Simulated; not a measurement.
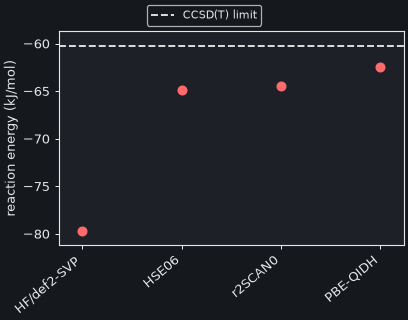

Electronic reaction energy of C₂H₆BN (CC1BN1) + H₂ ([H][H]) → CH₄BN (B1CN1) + CH₄ (C) (SMILES in brackets) at several levels (functionals in def2-TZVPP unless a basis is named), isolated molecules at PBE0-D4 triple-zeta geometries, minima by their frequencies, no zero-point or thermal terms. The line is frozen-core CCSD(T) at the basis limit (MP2 extrapolated from triple and quadruple zeta, plus CCSD(T) less MP2 in a smaller set). PBE-QIDH holds a correlation term that converges slowly with the basis, so part of the distance to the limit is basis error. No dispersion term is added to PBE-QIDH. The distance of HF/def2-SVP to the limit includes basis error.

**What do zero-point energy and temperature add?**

Zero-point change 17.4 kJ/mol; at 298.15 K and 1 bar the CCSD(T) limit plus thermal terms gives an enthalpy of reaction of −44.9 and a free energy of −51.9 kJ/mol (harmonic PBE0-D4 modes, ideal gas).

**Which level comes closest to the line (CCSD(T) limit), and which misses most?**

Closest PBE-QIDH (−62.5 kJ/mol), against −60.3 kJ/mol; farthest HF/def2-SVP (−79.7 kJ/mol).
